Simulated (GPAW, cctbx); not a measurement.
# How the k-point mesh changes the density of BAs

BAs (space group F4̄3m, No. 216); a = 4.815 Å. Three structure factors of the conventional cell, by PBE in GPAW, with meshes from 3 × 3 × 3 to 7 × 7 × 7 at a cutoff of 550 eV. The geometry is the one relaxed with PBE.

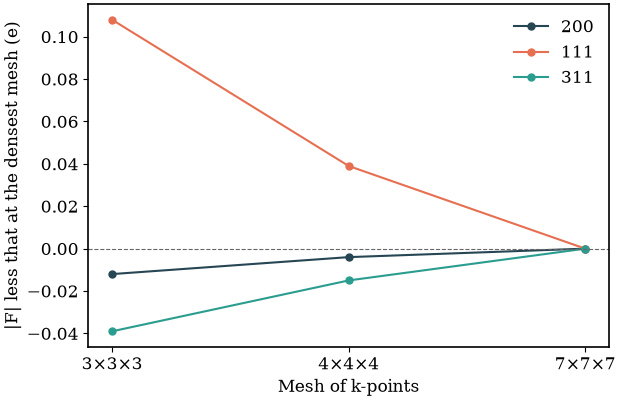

At 3 × 3 × 3 the worst of the three is off by 0.108 e from the last run. From 4 × 4 × 4 on, all three stay within 0.05 e of it. Bonding changes these structure factors by 0.55, 0.48 and 0.33 e.

Unless a measurement is named, the values are calculated.

Run times and hardware (BAs), on shared hosts:

| program | run | level | atoms | k-mesh | cutoff | hardware | runs | wall time |
| --- | --- | --- | --- | --- | --- | --- | --- | --- |
| GPAW | SCF and density | PBE | 2 | 7×7×7 | 550 eV | 4 MPI ranks of Arm Neoverse V2 | 1 | 3.5 s |
| cctbx | structure factors | – | – | – | – | 1 thread of Arm Neoverse V2 | 2 | 0.26 to 0.27 s each |
| GPAW | SCF and density | PBE | 2 | 4×4×4 | 550 eV | 4 MPI ranks of Arm Neoverse V2 | 1 | 3.5 s |
| GPAW | SCF and density | PBE | 2 | 3×3×3 | 550 eV | 4 MPI ranks of Arm Neoverse V2 | 1 | 3.2 s |

Each time is that of one step. Some steps read the files of earlier runs, which need not all be listed here.
